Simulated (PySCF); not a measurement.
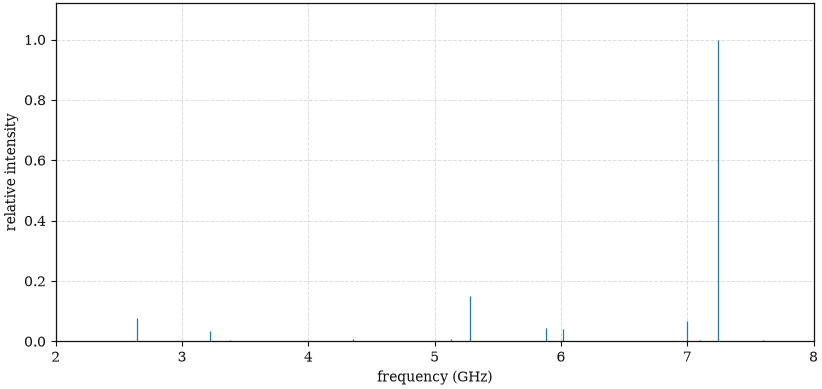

Simulated rotational absorption lines between 2 and 8 GHz at 3 K: rigid rotor with the equilibrium constants and dipole of one optimised conformer (PBE0-D3(BJ)/def2-SVP, PySCF 2.14.0), commonest isotopes; no centrifugal distortion, hyperfine structure, internal rotation or nuclear-spin weights; lines within 1 MHz of each other are summed.

Which molecule gives this spectrum?
A. C₃H₇NO₂, SMILES CC(C)[N+](=O)[O-]
B. C₅H₈O (cyclopentanone), SMILES O=C1CCCC1
C. C₅H₈, SMILES C=C1C[C@@H]1C

Option C. Rotational constants A, B, C = 9.195, 4.064, 3.182 GHz, |μa|, |μb|, |μc| = 0.46, 0.10, 0.05 D.

Note: coarse grid, loose stop and no frequency check, small forces are noise and the end may be a saddle.

Cost: 3 timed runs behind this (PBE0-D3(BJ)/def2-SVP geometry optimisation; inputs of 13 to 14 atoms) took 23 to 73 s of wall time each, on one thread of Arm Neoverse V1 or Arm Neoverse V2. The hosts were shared, so the times are rough.
